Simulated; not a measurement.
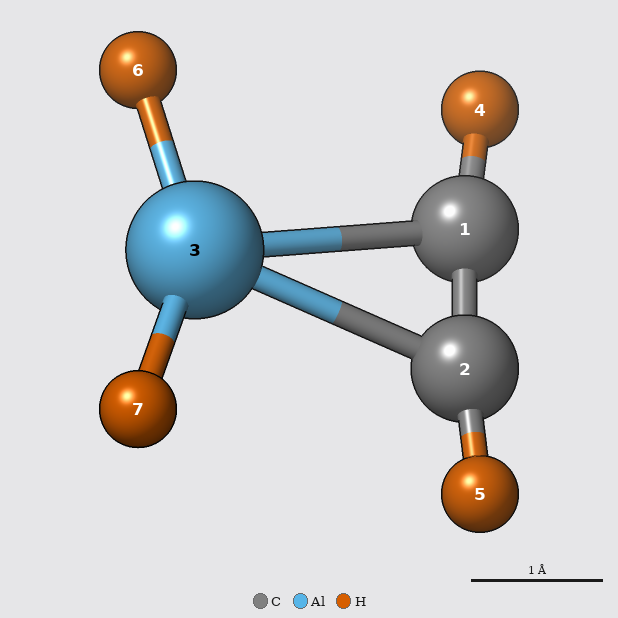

The atoms are numbered. Charge +1, singlet. The computed structure is the end point of a PBE-D4/def2-SVP optimisation. No frequency run is at hand to confirm it as a minimum.

Give the bond lengths.

| bond | length (Å) |
| --- | --- |
| C1–C2 | 1.235 |
| C1–Al3 | 2.290 |
| C1–H4 | 1.093 |
| C2–Al3 | 2.290 |
| C2–H5 | 1.093 |
| Al3–H6 | 1.573 |
| Al3–H7 | 1.573 |

Run time: the run behind this (7 atoms in its input) took 7 s on 2 threads of Arm Neoverse V1. The host was shared with other jobs. The program was a development build.
